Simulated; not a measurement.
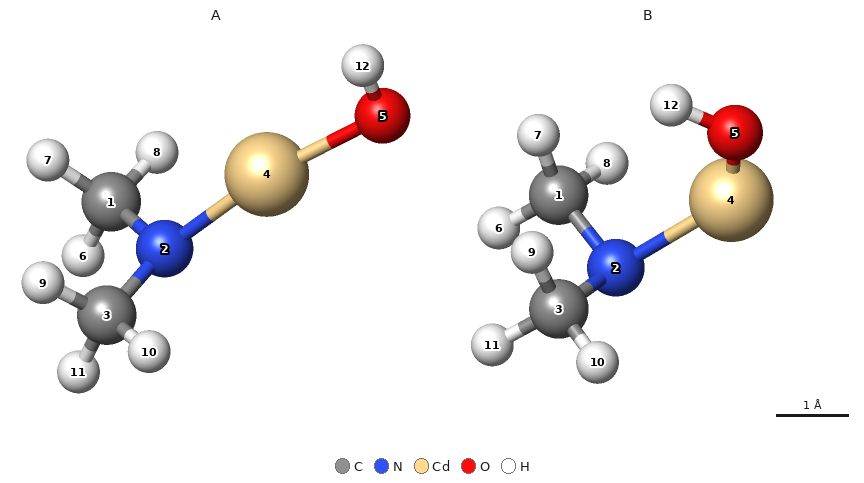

Two geometries of C2H7CdNO (coarse preliminary run), drawn at one scale. One is the start of a relaxation, the other its converged end. The picture is a ball-and-stick view, seen from a free direction.

Level of theory: RKS PBE-D4/def2-SVP. Settings: force threshold 0.03 eV/Å; at most 200 steps.

Question: Which of the two is the end point?

Answer: Structure A is the relaxed one. The start comes from a force field. H12 moves most after the best rigid fit: 1.91 Å. By element the largest moves are H 1.91 Å, O 1.16 Å, Cd 0.66 Å, N 0.43 Å, C 0.31 Å. Near-neighbour distances that change, for instance: Cd4–O5 1.281 → 1.982 Å, C1–H8 1.174 → 1.110 Å, N2–Cd4 2.065 → 2.020 Å, C1–H7 1.084 → 1.123 Å. Bond angles that change, for instance: N2–Cd4–O5 130.6° → 170.2°, C1–N2–Cd4 107.7° → 118.7°, C3–N2–Cd4 108.6° → 118.8°. After 14 accepted moves (15 points after the start) the energy has fallen by 19.379 eV. Largest force component: 63 eV/Å at the start, 0.0073 eV/Å at the end. The line search rejected the trial step at point 11 of the run, counted from 0. The run took 24 s on 4 threads of Arm Neoverse V2 (shared host).
